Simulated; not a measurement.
# From PBEsol to G0W0: TeWS (2H monolayer (Janus))

How far does one-shot GW move the PBEsol gap of TeWS (2H monolayer (Janus))?

Main program and level: unnamed code; PBEsol, then G0W0 on it, plane waves, PAW.

### Step 1. The starting structure

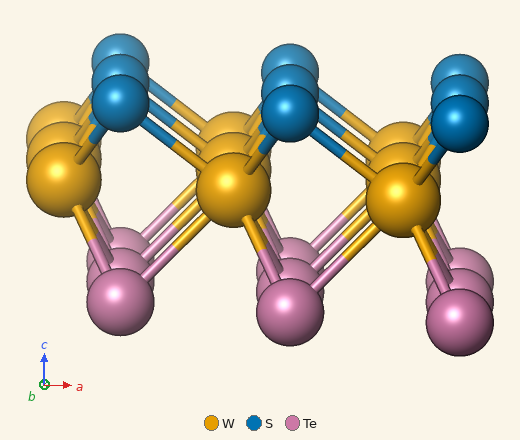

Start, viewed nearly edge on; tungsten orange, sulfur blue, tellurium pink. 3×3×1 cells are drawn.

The cell holds 3 atoms: 1 W, 1 S and 1 Te. Its edges and angles: a = 3.317 Å, b = 3.317 Å, c = 30.000 Å, α = 90.0°, β = 90.0°, γ = 120.0°. Vacuum lies along c.

The structure was relaxed with PBEsol. The runs that relaxed it are not among those shown. Spin-orbit coupling is left out unless a step names it. The Coulomb interaction is cut off across the vacuum.

The logs state that the PAW files were generated under PBE.

### Step 2. Bands along the symmetry lines

Levels along a band path and on the mesh show where this functional puts the band edges.

This step: DFT, PBEsol, plane waves, PAW; PAW set soft_1.

input.yaml

```yaml
crystal:
  lattice:
    - [3.3167093228, 0.0, 0.0]
    - [-1.6583546614, 2.8723545305, 0.0]
    - [0.0, 0.0, 30.0]
  atoms:
    - { symbol: W, position: [0.3333333333, 0.6666666667, 0.5071411286] }
    - { symbol: S, position: [0.6666666667, 0.3333333333, 0.5563709437] }
    - { symbol: Te, position: [0.6666666667, 0.3333333333, 0.4436290563] }
  periodic: [true, true, false]
kpoints:
  mp_grid: { grid: [6, 6, 1] }
  band_path:
    path:
      - [0, 0, 0]
      - [0.5, 0, 0]
      - [0.3333333333333, 0.3333333333333, 0]
      - [0, 0, 0]
    npoints: 10
hamiltonian:
  xc: pbesol
  pseudopotentials: { kind: paw, paw: { folder: soft_1 }, xc_functional: pbe }
scf:
  occupations: { method: fermi_dirac, width: 0.02 }
  n_extra_bands: 5
output:
  eigenvalues: true
  write_density: true
  write_potential: true
  elf: true
  volumetric_format: npy
```

The run is started by

```sh
$ dft run input.yaml --threads 4 --pin off --max-ram 17510MiB --backend cpu --events-out ev --progress --plain --runs-dir out
```

Numbers of over 12 decimals in the logs are rounded to 6 here.

The program printed:

```text
scf.n_extra_bands = 5 over 18 filled bands (N_el = 36.0): the run solves 23 bands
Engine: dft, aarch64-unknown-linux-gnu
Pseudopotentials: kind: paw
Pseudopotential: W, paw, valence charge 14, recommended cutoff 420 eV (normal), soft_1/W.paw
Pseudopotential: S, paw, valence charge 6, recommended cutoff 420 eV (normal), soft_1/S.paw
Pseudopotential: Te, paw, valence charge 16, recommended cutoff 420 eV (normal), soft_1/Te.paw
Functional definition: PBEsol
  exchange = pbesol_x
  correlation = pbesol_c
Crystal: 3 atoms, lattice volume = 285.803 Å³
Basis set: ecut = 420 eV, 5657 PW (Γ)
Bands: 23, of which v1, the nominal top of the filled ones, is band 18 counted from 1 (17 counted from 0)
Symmetry: 6 space group operations
Space group: P3m1 (ITA 156), of the structure as read, at distance tolerance 6.6e-5 Å
k-points: 7 of 36 (time reversal used)
Non-local potential: W, projectors of the file, l = 0: 3, l = 1: 2, l = 2: 2, l = 3: 1
Non-local potential: S, projectors of the file, l = 0: 2, l = 1: 2, l = 2: 1
Non-local potential: Te, projectors of the file, l = 0: 2, l = 1: 2, l = 2: 2, l = 3: 1
PAW form: soft (Blöchl's): semilocal exchange-correlation on the pseudo side does not see the compensation charge
PAW frozen core: W, regenerated for the run's functional, and the local potential with it (the file was generated under x = pbe(κ = 0.804, μ = 0.219515), c = pbe(β = 0.066725))
PAW frozen core: S, regenerated for the run's functional, and the local potential with it (the file was generated under x = pbe(κ = 0.804, μ = 0.219515), c = pbe(β = 0.066725))
PAW frozen core: Te, regenerated for the run's functional, and the local potential with it (the file was generated under x = pbe(κ = 0.804, μ = 0.219515), c = pbe(β = 0.066725))
PAW one-centre angular grid: W, 590 points (default); XC on 64 Gauss nodes
PAW one-centre angular grid: S, 110 points (default); XC on 64 Gauss nodes
PAW one-centre angular grid: Te, 590 points (default); XC on 64 Gauss nodes
Initial density: superposition of atomic densities (neutral atoms: chi_scale 0, normalization atom)
Initial wavefunctions: pseudopotential atomic-orbital guess
Functional: x = pbesol(κ = 0.804, μ = 0.123457), c = pbesol(β = 0.046)
SCF iter   1: F=—  HF=-18045.850232 eV  |F-HF|=—  |Δ(HF+E_count)|=         —  Δρ=1.70e-2  dr2=3.59e0  ethr=3.10e-3  ⟨swp⟩=18.4  Hψ=1554  notcnv=0
preconditioner: auto → Resta (q_TF=auto, 1.932 Å⁻¹)  ε∞=2.1  [insulator: Δε(μ)=1.354 eV  Ē_g=8.748 eV  σ=0.020 eV  W_gap=1.00  n_scr=18 (ndim 8)  ℏωp=9.3 eV  f_vac=0.748  D(μ)=0.00/eV (n_scr^D=0)  ε∞_Penn≈2.1  vacuum switching on, ρ_ref=5.6e-3 e/Å³]
SCF iter   2: F=—  HF=-18046.162971 eV  |F-HF|=—  |Δ(HF+E_count)|=   3.13e-1  Δρ=1.69e-2  dr2=1.03e1  ethr=3.10e-3  ⟨swp⟩=6.1  Hψ=516  notcnv=0  defer=7  recentre
SCF iter   3: F=—  HF=-18045.457177 eV  |F-HF|=—  |Δ(HF+E_count)|=   7.06e-1  Δρ=1.05e-2  dr2=1.02e0  ethr=3.10e-3  ⟨swp⟩=5.3  Hψ=432  notcnv=0  defer=5
SCF iter   4: F=—  HF=-18045.299959 eV  |F-HF|=—  |Δ(HF+E_count)|=   1.57e-1  Δρ=2.91e-3  dr2=2.37e-2  ethr=2.84e-3  ⟨swp⟩=3.7  Hψ=291  notcnv=0  defer=6
SCF iter   5: F=—  HF=-18045.304654 eV  |F-HF|=—  |Δ(HF+E_count)|=   4.70e-3  Δρ=1.32e-3  dr2=8.78e-3  ethr=6.59e-5  ⟨swp⟩=4.3  Hψ=439  notcnv=0  defer=7
SCF iter   6: F=—  HF=-18045.302722 eV  |F-HF|=—  |Δ(HF+E_count)|=   1.93e-3  Δρ=4.06e-4  dr2=3.88e-4  ethr=2.44e-5  ⟨swp⟩=3.7  Hψ=367  notcnv=0  defer=7
SCF iter   7: F=—  HF=-18045.302885 eV  |F-HF|=—  |Δ(HF+E_count)|=   1.63e-4  Δρ=1.39e-4  dr2=6.21e-5  ethr=1.08e-6  ⟨swp⟩=2.9  Hψ=299  notcnv=0  defer=7
SCF iter   8: F=—  HF=-18045.302884 eV  |F-HF|=—  |Δ(HF+E_count)|=   1.57e-6  Δρ=6.50e-5  dr2=1.50e-5  ethr=1.72e-7  ⟨swp⟩=3.1  Hψ=359  notcnv=0  defer=7
SCF iter   9: F=—  HF=-18045.302887 eV  |F-HF|=—  |Δ(HF+E_count)|=   3.16e-6  Δρ=1.46e-5  dr2=1.46e-6  ethr=4.17e-8  ⟨swp⟩=4.3  Hψ=363  notcnv=0  defer=7
SCF iter  10: F=—  HF=-18045.302888 eV  |F-HF|=—  |Δ(HF+E_count)|=   8.29e-7  Δρ=4.64e-6  dr2=1.08e-7  ethr=4.06e-9  ⟨swp⟩=3.4  Hψ=308  notcnv=0  defer=7
SCF iter  11: F=-18045.302888 eV  HF=-18045.302888 eV  |F-HF|=8.26e-9  |Δ(HF+E_count)|=   1.32e-7  Δρ=2.37e-6  dr2=2.15e-8  ethr=2.78e-10  ⟨swp⟩=16.0  Hψ=672  notcnv=0
SCF 1 converged in 11 iterations: F = -18045.302888 eV  dr2 = 2.15e-8
  greatest PAW one-centre occupation: 0.999 electrons in one spin orbital (limit 2), on the W atom at site 0 (counted from 0), in its partial waves of l = 0
NSCF: frozen V_eff on 31 k-points
WARN: The output density's exchange-correlation potential varies sharply where the density is thin. Do not read a vacuum level from v_tot or v_xc, or from such a field of the output density. On a cell that repeats whose density bears no net charge and no dipole along the vacuum's axis use v_es (v_loc + v_h of the components); under efield.dipole_correction with no amplitude use v_es + v_field, which holds any externa [...]
SCF converged after 11 iterations
Free energy (F): -18045.302888 eV
Harris-Foulkes:  -18045.302888 eV  (|F-HF|=8.26e-9)
Internal energy: -18045.302888 eV  (E = F + TS)
E sigma→0 (E₀):  -18045.302888 eV
Fermi energy:    -4.421524 eV
--- Per-component energies (eV) ---
  E_band       = -1020.300585
  E_kinetic    = 702.419082
  E_local      = -75207.004006  (includes V_loc(G=0)·N_el)
  E_nonlocal   = 81.377896
  E_hartree    = 37195.640520
  E_xc         = -476.040954
  E_vxc        = -416.459500  (∫ρ·V_xc dr)
  E_paw        = -13638.078528  (= ΣΔE_a)
  E_vpaw       = -571.893034  (= ΣTr[D̂ρ^β])
  E_aug_tail   = 0.000231  (compensation charges beyond the density's cutoff)
  E_ewald      = 33295.724253
  E_core_change = 0.658618  (= ΣΔE_core)
  E_smearing   = -0.000000  (= −TS)
  E_closure    = -0.000000  (closes the sum)
  Σ components = -18045.302888   (vs F -18045.302888, Δ=0.00e0)
--- Band table (eV; the first three rows and the last of 7) ---
  k-point 0: bands = [... 14 lower, -7.8830, -5.9751, -5.9751, -5.0863, -2.2812 (-2.2812°), -2.2812 (-2.2812°), -1.3575, -1.2203, ... 1 higher]
  k-point 1: bands = [... 14 lower, -7.8291, -6.6765, -6.2384, -5.3633, -2.9866, -2.3422, -2.2921, -1.3421, ... 1 higher]
  k-point 2: bands = [... 14 lower, -8.1107, -7.2800, -6.1789, -5.9948, -3.4579, -2.8332, -1.6653, -0.8762, ... 1 higher]
  k-point 6: bands = [... 14 lower, -8.7685, -8.6077, -7.2905, -5.3804, -3.6988, -2.6186, -1.6323, -0.3556, ... 1 higher]
  ° read free of the cell's end (the report's vacuum.weakly_bound_levels)
```

Wall time 3.6 s (4 threads of Arm Neoverse V2, shared host); peak memory 0.54 GiB; 13 s of CPU time.

The column dr2 measures how far the density is from self-consistency, as an energy; F and HF (Harris–Foulkes) agree once it is small.

Numbers from this step:

```yaml
filled_bands: 18
gap: 1.341 eV
valence_top_at: Γ
conduction_bottom_at: k = (0.200, 0.200, 0.000)
least_direct_gap: 1.682 eV
cell_height: 30.00 Å
thickness_between_outer_atoms: 3.382 Å
ionisation_potential_top_face: 5.774 eV
electron_affinity_top_face: 4.433 eV
```

Over mesh and path the gap is 1.341 eV, from k = Γ to k = (0.200, 0.200, 0.000). The least direct gap found is 1.682 eV, at k = (0.333, 0.333, 0.000). On the 6×6×1 mesh alone the same run gives 1.368 eV, so that mesh misses an edge of PBEsol: 1.368 − 1.341 = +0.027 eV. The program's warnings for this run: xc potential rough in thin density.

Electronic bands along the path, in eV, zero at the top of the highest nominally filled band:

```csv
point,band 15,band 16,band 17,band 18,band 19,band 20,band 21,band 22
Γ,-2.80,-0.89,-0.89,0.00,2.81,2.81,3.73,3.87
M,-3.25,-2.21,-0.96,-0.67,2.15,2.30,3.26,4.32
K,-3.68,-3.52,-2.20,-0.29,1.39,2.47,3.45,4.73
Γ,-2.80,-0.89,-0.89,0.00,2.81,2.81,3.73,3.87
```

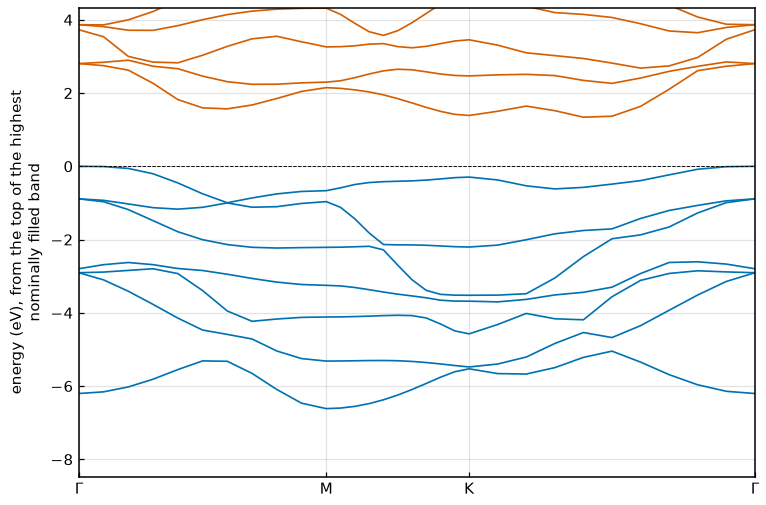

Electronic bands along the path; lines of filled and empty bands in two colours.

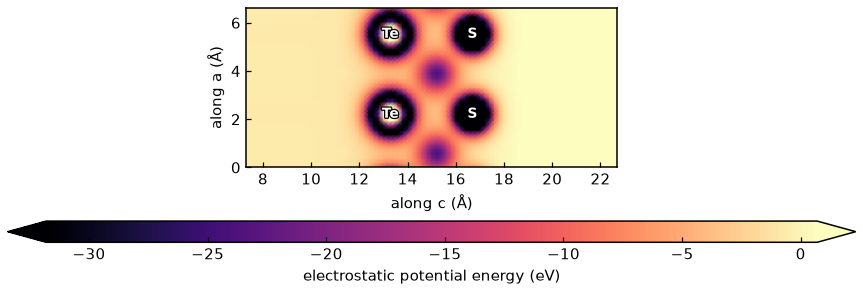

Electrostatic potential energy in the ca plane at fractional y = 0.333, with atoms of S and Te within 0.2 Å of it. With pseudopotentials it is smooth inside the atoms' cores, unlike the true potential. The far vacuum is left out of the map.

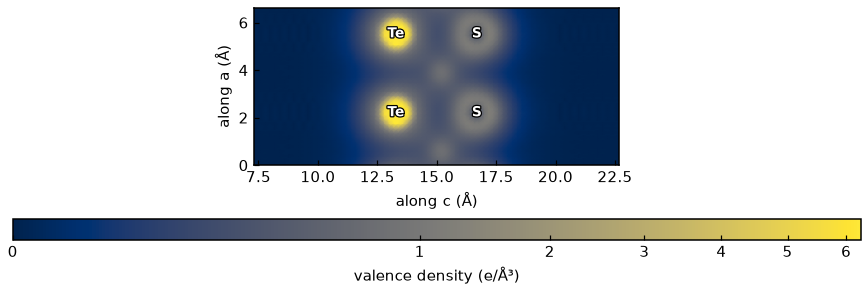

Valence density in the ca plane at fractional y = 0.333, with atoms of S and Te within 0.2 Å of it. It is the smooth field of the valence electrons, not physical close to the nuclei. The colour scale is stretched toward low values. The far vacuum is left out of the map.

### Step 3. The quasiparticle correction

G0W0 replaces the xc potential by a self-energy built once from the orbitals of the start. Levels are corrected in the window of bands that the input names, at points of the mesh.

This step: G0W0 on PBEsol, plane waves, PAW; PAW set soft_1.

input.yaml, the sections that differ from step 2:

```yaml
kpoints:
  mp_grid: { grid: [6, 6, 1] }
scf:
  occupations: { method: fixed }
  convergence: { dr2_threshold: 1.0e-10 }
gw:
  n_empty_bands: 554
  ecut_chi: 90.0
  qp_bands: [v2, c2]
  qp_kpoints: band_edges
  screening: { model: contour_deformation }
# crystal, hamiltonian: as in step 2
# output: removed
```

The program printed:

```text
[...]
Crystal: 3 atoms, lattice volume = 285.803 Å³
Basis set: ecut = 420 eV, 5657 PW (Γ)
Bands: 22, of which v1, the nominal top of the filled ones, is band 18 counted from 1 (17 counted from 0)
Symmetry: 6 space group operations
[...]
k-points: 7 of 36 (time reversal used)
[...]
SCF iter   1: F=—  HF=-18045.848784 eV  |F-HF|=—  |Δ(HF+E_count)|=         —  Δρ=1.70e-2  dr2=3.58e0  ethr=3.10e-3  ⟨swp⟩=7.3  Hψ=932  notcnv=0  defer=13
[...]
SCF iter  14: F=-18045.302888 eV  HF=-18045.302888 eV  |F-HF|=0.00e0  |Δ(HF+E_count)|=  4.37e-11  Δρ=6.69e-8  dr2=3.28e-11  ethr=1.00e-12  ⟨swp⟩=13.4  Hψ=995  notcnv=0
SCF 1 converged in 14 iterations: F = -18045.302888 eV  dr2 = 3.28e-11
[...]
NSCF: frozen V_eff on 7 k-points
G₀W₀ screening: q 1/7
[... further progress lines ...]
SCF converged after 14 iterations
Free energy (F): -18045.302888 eV
[...]
Internal energy: -18045.302888 eV  (E = F + TS)
E sigma→0 (E₀):  -18045.302888 eV
Fermi energy:    -5.085951 eV
[...]
--- Band table (eV; the first three rows and the last of 7) ---
  k-point 0: bands = [... 14 lower, -7.8827, -5.9748, -5.9748, -5.0860, -2.2809 (-2.2809°), -2.2809 (-2.2809°), -1.3574, -1.2200]
  k-point 1: bands = [... 14 lower, -7.8288, -6.6762, -6.2381, -5.3630, -2.9863, -2.3419, -2.2918, -1.3418]
  k-point 2: bands = [... 14 lower, -8.1104, -7.2797, -6.1786, -5.9945, -3.4576, -2.8329, -1.6650, -0.8759]
  k-point 6: bands = [... 14 lower, -8.7683, -8.6074, -7.2902, -5.3801, -3.6985, -2.6183, -1.6320, -0.3553]
  ° read free of the cell's end (the report's vacuum.weakly_bound_levels)
--- G₀W₀: contour deformation, 7 samples at zero and on the imaginary axis and 2 off it, 36 q-points, 554 empty bands' worth ---
  eigenvalues of the whole cell's RPA ε∞ on this k-mesh (on a slab, of 1 + 4πα/V) = 1.1829, 4.4354, 4.4354; static W/v taken at q = 0 is 0.435323
  gw.qp_kpoints: band_edges: 7 of 7 stored k-points solved, in 1 pass; an edge of the gap read off the rows below is read off those points alone
    ik  band        ε_KS         Σx   Σc(E_QP)       V_xc       Z   E_QP_lin       E_QP  E_QP is
     0    17     -5.9748   -19.7650     0.8833   -18.7653  0.7241    -6.0915    -6.0912  root
     0    18     -5.0860   -17.6606     0.7192   -16.7118  0.7231    -5.3168    -5.3155  root
     0    19     -2.2809   -13.7313    -3.9791   -18.2396  0.7153    -1.7417    -1.7517  root
     0    20     -2.2809   -13.7313    -3.9791   -18.2396  0.7153    -1.7417    -1.7517  root
     1    17     -6.2381   -19.3604     1.0191   -18.1933  0.7216    -6.3867    -6.3861  root
     1    18     -5.3630   -18.3307     0.9659   -17.1481  0.7193    -5.5810    -5.5797  root
     1    19     -2.9863   -12.5077    -3.6528   -16.6222  0.7364    -2.5175    -2.5247  root
     1    20     -2.3419   -13.2235    -4.1003   -17.8573  0.7237    -1.7976    -1.8085  root
     2    17     -6.1786   -18.1397     1.3432   -16.5673  0.7086    -6.4100    -6.4079  root
     2    18     -5.9945   -18.4632     1.1057   -17.1068  0.7322    -6.2470    -6.2452  root
     2    19     -3.4576   -13.0952    -3.7333   -17.3162  0.7311    -2.9625    -2.9700  root
     2    20     -2.8329   -14.8812    -3.9729   -19.3866  0.7162    -2.2900    -2.3004  root
     3    17     -6.0506   -17.6575     1.3226   -16.0496  0.7177    -6.3388    -6.3359  root
     3    18     -5.7515   -17.6389     1.1575   -16.1563  0.7406    -6.0795    -6.0767  root
     3    19     -2.9383   -12.4756    -4.0285   -16.9689  0.7241    -2.4650    -2.4736  root
     3    20     -2.7879   -16.3064    -4.3729   -21.2830  0.7049    -2.1694    -2.1842  root
     4    17     -6.7950   -17.7458     1.4938   -15.9044  0.7232    -7.1462    -7.1425  root
     4    18     -5.5724   -18.6981     1.0427   -17.4467  0.7217    -5.7823    -5.7811  root
     4    19     -3.7183   -13.1583    -3.4398   -17.0755  0.7365    -3.2347    -3.2410  root
     4    20     -2.8220   -14.0133    -4.0868   -18.6263  0.7190    -2.2853    -2.2958  root
     5    17     -7.1116   -18.1943     2.0274   -15.7548  0.7121    -7.5298    -7.5237  root
     5    18     -5.6047   -17.9656     0.7630   -17.0122  0.7249    -5.7961    -5.7952  root
     5    19     -3.3517   -13.7459    -3.7036   -17.9343  0.7261    -2.8593    -2.8669  root
     5    20     -2.5838   -15.6607    -4.4690   -20.7089  0.7016    -1.9880    -2.0045  root
     6    17     -7.2902   -18.8660     2.1520   -16.3259  0.7064    -7.6794    -7.6782  root
     6    18     -5.3801   -17.8174     0.3418   -17.3425  0.7273    -5.5136    -5.5132  root
     6    19     -3.6985   -15.2265    -3.7347   -19.5152  0.7206    -3.1355    -3.1446  root
     6    20     -2.6183   -13.0126    -3.9297   -17.4595  0.7270    -2.0911    -2.1011  root
```

The job ended after 5.7 min (4 threads; peak memory 5.6 GiB; 22 min of CPU time).

Numbers from this step:

```yaml
bands_summed: 572
plane_waves_in_the_screening_matrix: 593
q_points_in_the_mesh: 36
g0w0_gap_over_the_corrected_points: 2.074 eV
k_of_the_valence_top: 0, 0, 0
k_of_the_conduction_bottom: 0.1667, 0.1667, 0
starting_gap_on_the_mesh: 1.368 eV
z_at_the_valence_top: 0.7231
z_at_the_conduction_bottom: 0.7365
least_direct_g0w0_gap_over_the_corrected_points: 2.369 eV
```

Over all 7 irreducible mesh points the G0W0 gap is 2.074 eV, from k = Γ to k = (0.167, 0.167, 0.000). The PBEsol gap of this run on the mesh is 1.368 eV. The two states that bound the G0W0 gap lie that far apart at the start, so the correction of the gap is 2.074 − 1.368 = +0.706 eV.

Labels follow the order of the start: v1 is the top filled band, c1 the lowest empty one; levels that stay degenerate share a row, the window can cut a multiplet, doubted levels are not marked in this list, bands outside the window were not corrected, and the list may be a part of the corrected levels. Levels before and after the correction, in eV, zero at the valence-band top of each column:

```csv
,conduction bottom,valence top
Kohn-Sham,1.37,0.00
G0W0,2.07,0.00
```

```csv
,level,occupation,energy (eV)
Kohn-Sham,Γ v2,2,-0.889
Kohn-Sham,Γ v1,2,0.000
Kohn-Sham,Γ c1-c2,0,2.805
Kohn-Sham,(0.167 0.167 0) v2,2,-1.709
Kohn-Sham,(0.167 0.167 0) v1,2,-0.486
Kohn-Sham,(0.167 0.167 0) c1,0,1.368
Kohn-Sham,(0.167 0.167 0) c2,0,2.264
G0W0,Γ v2,2,-0.776
G0W0,Γ v1,2,0.000
G0W0,Γ c1-c2,0,3.564
G0W0,(0.167 0.167 0) v2,2,-1.827
G0W0,(0.167 0.167 0) v1,2,-0.466
G0W0,(0.167 0.167 0) c1,0,2.074
G0W0,(0.167 0.167 0) c2,0,3.020
```

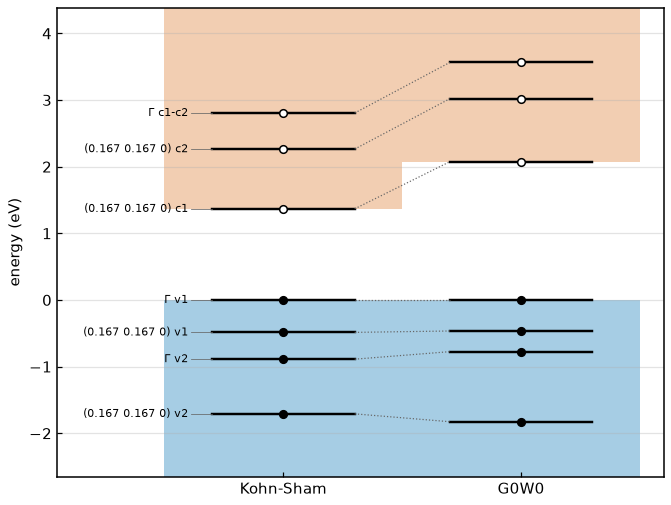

Levels before and after the correction. Shaded: valence and conduction bands. Filled marks are occupied levels, open marks empty ones.

The parts of the quasiparticle energy for the two states that bound the G0W0 gap, in eV on the run's own scale (QP = start + Σx + Σc − Vxc, with Σc at the quasiparticle energy):

```csv
edge,k,band,start,Σx,Σc,Vxc,Z,QP
valence top,Γ,18,−5.086,−17.661,0.719,−16.712,0.723,−5.316
conduction bottom,"(0.167, 0.167, 0.000)",19,−3.718,−13.158,−3.440,−17.076,0.737,−3.241
```

[end of part 1 of 2]

[Paths, hosts, dates, memory and timing lines, banners, echoed tables and standing remarks are left out of the program output.]

[Logs are printed without paths, hosts, clocks, repeated set-up lines and the standing remarks that a program may print on its own settings, such as how far it seeks lower states.]

[Runs of the session that timed out or met a known fault of the program may be left out.]

[Cells called generated may have been cut or substituted from an entry of the Crystallography Open Database or the Materials Project.]

[Hosts, paths, dates, database ids (printed as entryN), source tags and the programs' standing remarks are cut or masked in the printed files.]
